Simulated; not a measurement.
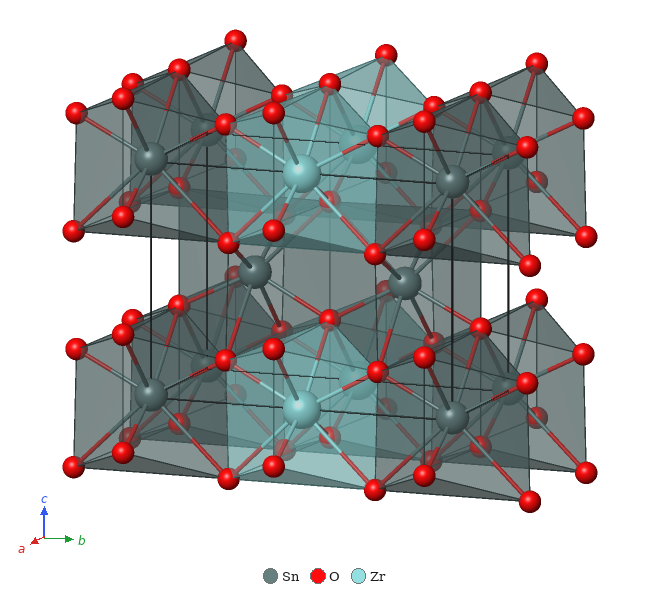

A polyhedral rendering, viewed slightly off an axis. The wireframe shows the conventional unit cell. Some neighbours outside the box are added.

ZrSn3O8, space group Pmm2 (No. 25), a = 3.516 Å, b = 7.236 Å, c = 5.395 Å, α = 90.00°, β = 90.00°, γ = 90.00°. It goes back to a structure type filled with these elements by a generator (whether the compound takes this form wasn't checked). Earlier steps of the study, as a rule a relaxation of our own, may have changed the cell and positions, so they can lie some per cent off the listed ones. It was run through an electronic-structure code as a DFT input.

This one geometry was computed with an electronic-structure code (DFT, plane waves, PAW) at five levels of theory: PBE, PBE0, PBE with spin-orbit coupling, HSE06 and r2SCAN. It was relaxed beforehand with r2SCAN.

Q: Which level gives the highest pressure at this volume, and what does that say about its equilibrium volume?

A: Highest: PBE (7.1 GPa) and PBE with spin-orbit coupling (7.1 GPa), which points to the largest equilibrium volume. Lowest, with the smallest volume: PBE0 (-2.3 GPa) and HSE06 (-2.2 GPa). Levels within 0.5 GPa of each other can't be told apart.

Q: How does the band gap change with the level of theory?

A: PBE: a gap of 1.82 eV, indirect; PBE with spin-orbit coupling: a gap of 1.83 eV, indirect; r2SCAN: a gap of 2.40 eV, indirect; HSE06: a gap of 3.28 eV, indirect; PBE0: a gap of 4.00 eV, indirect.

Q: Collect the results in a table.

A:
| level | cutoff (eV) | k-mesh of the run's cell | gap (eV) | pressure (GPa) |
| --- | --- | --- | --- | --- |
| PBE | 420 | 8×4×6 | 1.82 | 7.1 |
| PBE0 | 420 | 4×2×4 | 4.00 | -2.3 |
| PBE with spin-orbit coupling | 420 | 8×4×6 | 1.83 | 7.1 |
| HSE06 | 420 | 4×2×4 | 3.28 | -2.2 |
| r2SCAN | 500 | 8×4×6 | 2.40 | 0.0 |

Gaps are taken on the k-mesh, the band path or extra points of each run.

Cost: 5 timed runs behind this (inputs of 12 atoms) took 12 to 68 s of wall time each (median 20 s), on one NVIDIA H100 GPU, with 2 threads of AMD EPYC 7R13 (Zen 3). Among them: r2SCAN single point, 12 s; PBE band structure, 20 s; PBE0 single point, 57 s; HSE06 single point, 68 s. The times give a sense of scale, and aren't a controlled comparison. The hosts were shared with other jobs. The program was a development build.
